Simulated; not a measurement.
Below: the transmission against energy of linear Hf chain, one atom moved sideways, not relaxed.

Level of theory: DFT PBE, plane waves, PAW; transmission of a junction in a chain. Settings: cutoff 420 eV, 1×1×4 k-mesh, smearing width 0.05 eV, collinear spin, defect one atom moved sideways, not relaxed, starting moments 0.06 0.06 0.06 0.06 0.06 0.06 0.06 0.06 0.06 0.06 0.06 0.06 μB. The run is spin-polarised, with a total moment of 3.43 μB a cell (absolute 4.74). The program's warnings: minimisation memory short and xc potential rough in thin density. The program calls the step of the lead's Hamiltonian too large. The largest term of its error estimate for the conductance is 15 %. Spin-orbit coupling is left out.

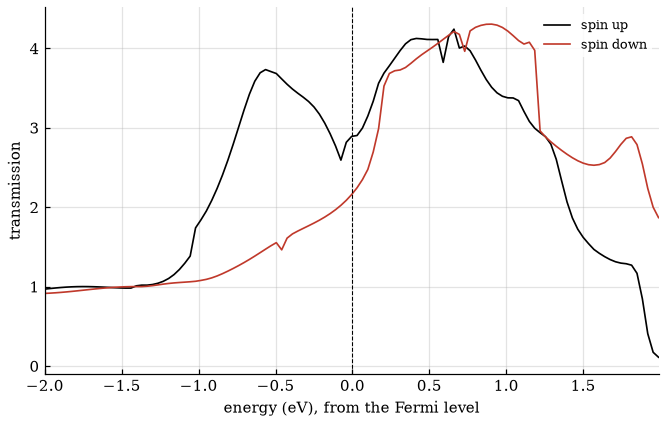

Transmission against energy.

**Question.** What does this show?

Each channel passes at most one electron wave, so a value between whole numbers means that at least one channel is partly reflected. At the Fermi level the transmission is 2.89 (spin up) and 2.17 (spin down).

The run (SCF, transmission and DOS, PBE, spin-polarised, Hf, 12 atoms, k-mesh 1×1×4, cutoff 420 eV) took 2.8 min on 4 threads of AMD EPYC 9R45 (Zen 5), shared host.

[Hosts, paths, dates, database ids (printed as entryN), source tags and the programs' standing remarks are cut or masked in the printed files.]
